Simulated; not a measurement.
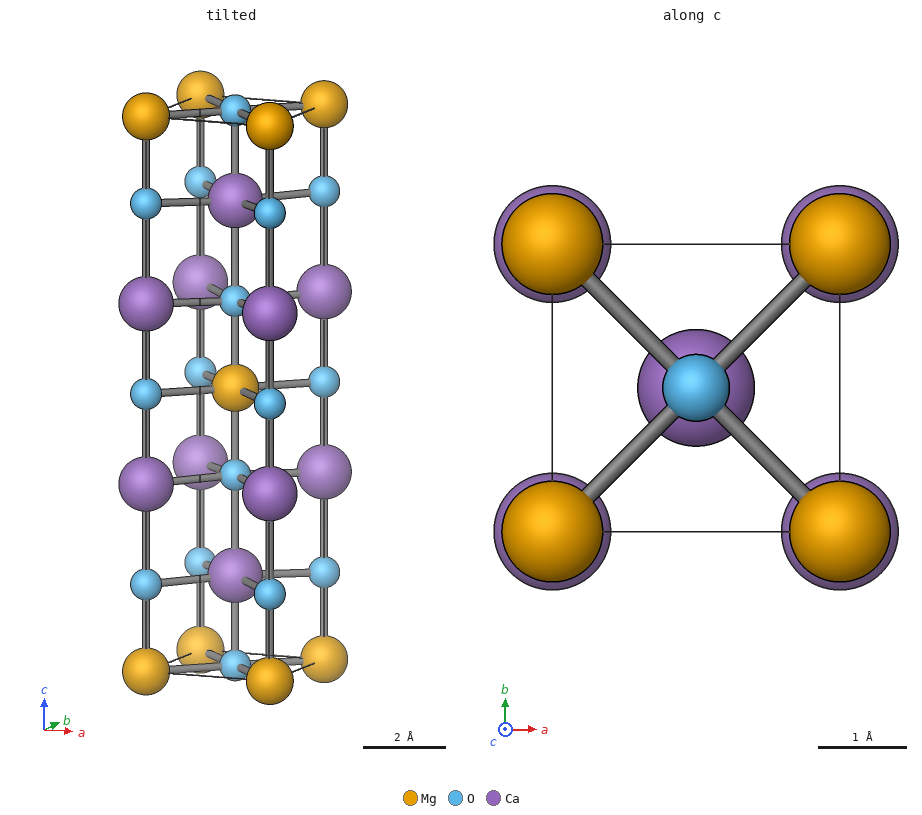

The structure above is drawn in ball-and-stick style and viewed slightly off an axis and along the c axis. The parallelepiped is the conventional unit cell.

Ca2MgO3, space group I4/mmm (No. 139), a = 3.299 Å, b = 3.299 Å, c = 13.762 Å, α = 90.00°, β = 90.00°, γ = 90.00°. The model was built from a structure type filled with these elements by a generator (whether the compound takes this form wasn't checked). Earlier steps of the study, as a rule a relaxation of our own, may have changed the cell and positions, so they can lie some per cent off the listed ones. It went into a calculation with the program.

This one geometry was computed with an electronic-structure code (DFT, plane waves, PAW) at four levels of theory: PBE0, r2SCAN, PBE and HSE06. It was relaxed beforehand with r2SCAN.

Which level gives the highest pressure at this volume, and what does that say about its equilibrium volume?

Answer. Highest: PBE (3.0 GPa), which points to the largest equilibrium volume. Lowest, with the smallest volume: PBE0 (-0.1 GPa), r2SCAN (0.0 GPa) and HSE06 (0.0 GPa). Levels within 0.5 GPa of each other can't be told apart.

How does the band gap change with the level of theory?

Answer. PBE: a gap of 3.97 eV, direct; r2SCAN: a gap of 4.68 eV, indirect; HSE06: a gap of 5.54 eV, direct; PBE0: a gap of 6.27 eV, direct.

Collect the results in a table.

Answer.
| level | cutoff (eV) | k-mesh of the run's cell | gap (eV) | pressure (GPa) |
| --- | --- | --- | --- | --- |
| PBE0 | 420 | 6×6×6 | 6.27 | -0.1 |
| r2SCAN | 500 | 10×10×10 | 4.68 | 0.0 |
| PBE | 420 | 10×10×10 | 3.97 | 3.0 |
| HSE06 | 420 | 6×6×6 | 5.54 | 0.0 |

Gaps are taken on the k-mesh, the band path or extra points of each run.

Wall times with 6 atoms in the input: PBE band structure, 5.7 s on 2 threads; r2SCAN single point, 14 s on 2 threads; HSE06 single point, 38 s on one NVIDIA H100 GPU, with 2 threads; PBE0 single point, 49 s on one NVIDIA H100 GPU, with 2 threads. They ran on 2 threads of AMD EPYC 7R13 (Zen 3), plus one NVIDIA H100 GPU for 2 of the runs. The times give a sense of scale, and aren't a controlled comparison. The hosts were shared, so the times are rough. The program was a development build.
